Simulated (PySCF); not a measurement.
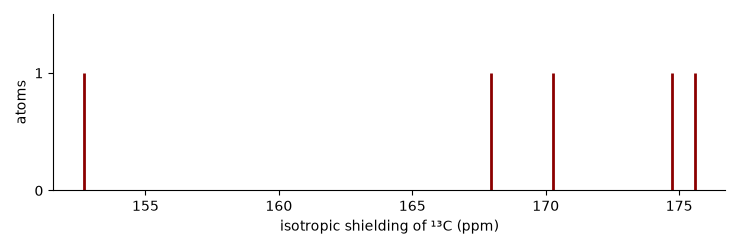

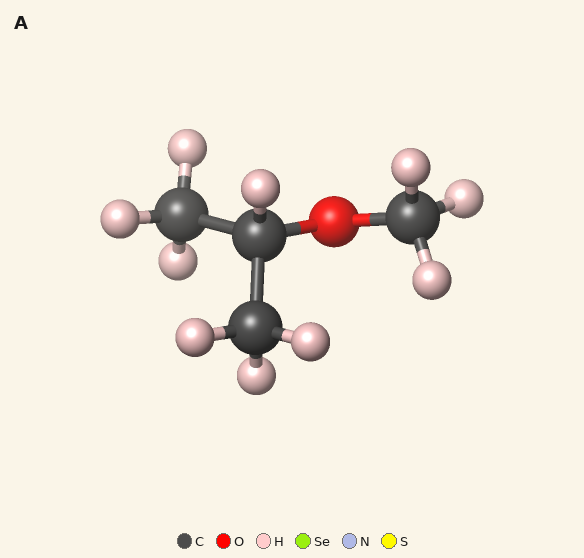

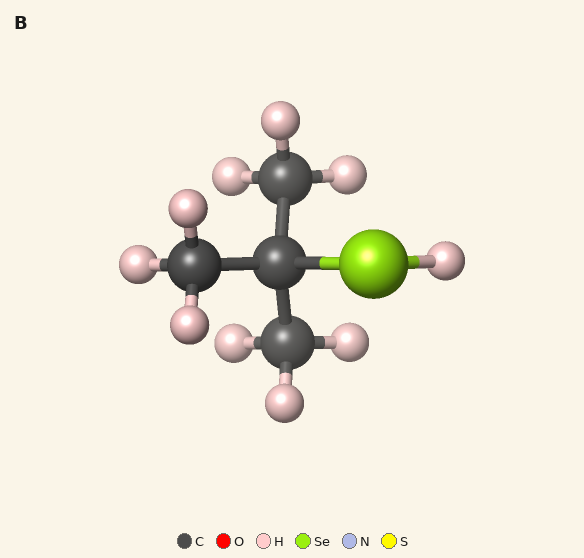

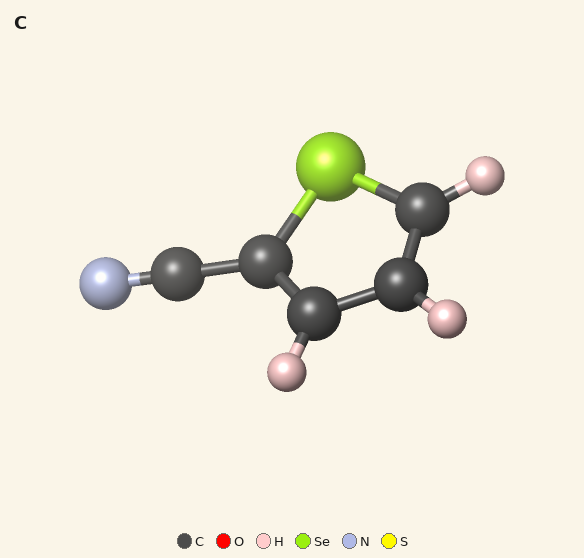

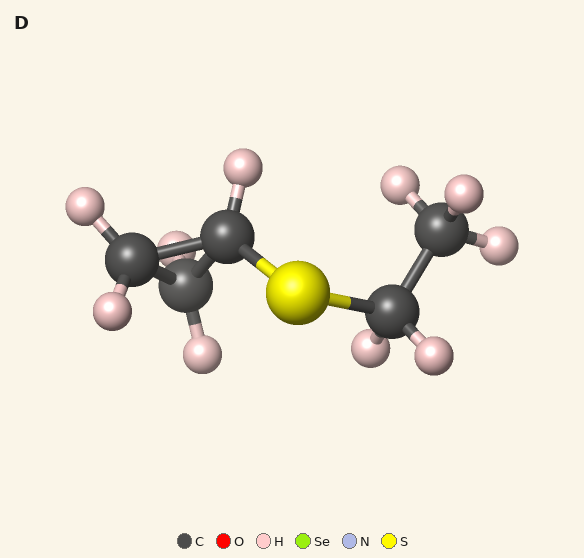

The sticks are computed shieldings of one of the molecules, for one fixed geometry (PBE0-D3(BJ)/def2-SVP) without averaging over rotations. Low shielding means a high chemical shift. Method: GIAO PBE0/pcSseg-1 NMR shielding, non-relativistic, IEF-PCM dichloromethane (PySCF 2.14.0).

Question: Which molecule gives this pattern?

Answer: D, `CCSC1CC1`. Its 5 C atoms give lines at 152.7, 167.9, 170.3, 174.7, 175.6 ppm.

Cost: 4 timed runs behind this (PBE0/pcSseg-1 NMR shielding; inputs of 10 to 16 atoms) took 32 to 53 s of wall time each, on one thread (processor not recorded).
